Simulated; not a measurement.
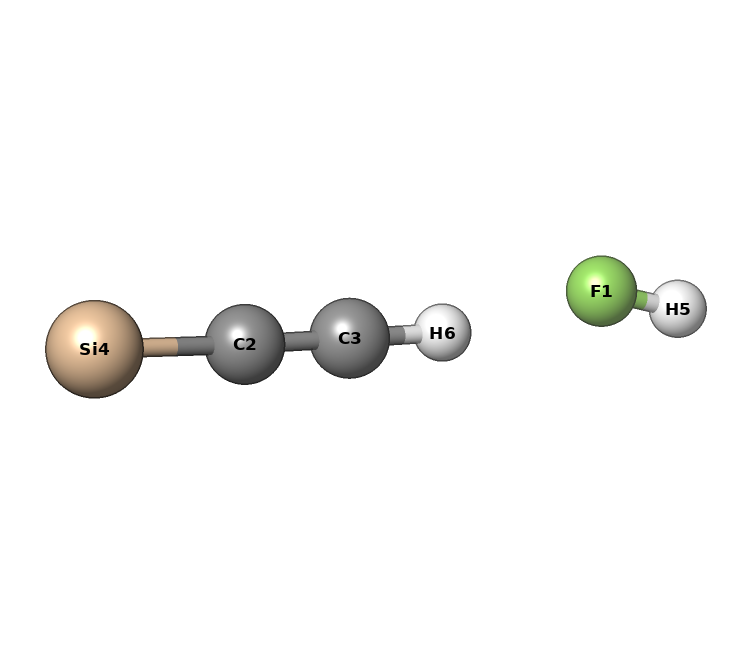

The atoms are numbered. The species has charge +1 and is a spin singlet. The computed structure is the end point of a PBE0-D4/def2-TZVP optimisation. No frequency run is at hand to confirm it as a minimum.

### Describe the coordination of atom 2.

C2 has 2 neighbours (C3 at 1.22, Si4 at 1.76 Å); the arrangement is linear.

### How are the neighbours of atom 3 arranged?

C3 has 2 neighbours (C2 at 1.22, H6 at 1.08 Å); the arrangement is linear.

The PBE0-D4/def2-TZVP run behind this (6 atoms in its input) needed 18 s (wall time) on 2 threads of Arm Neoverse V1. The host was shared, and the program was a development build.
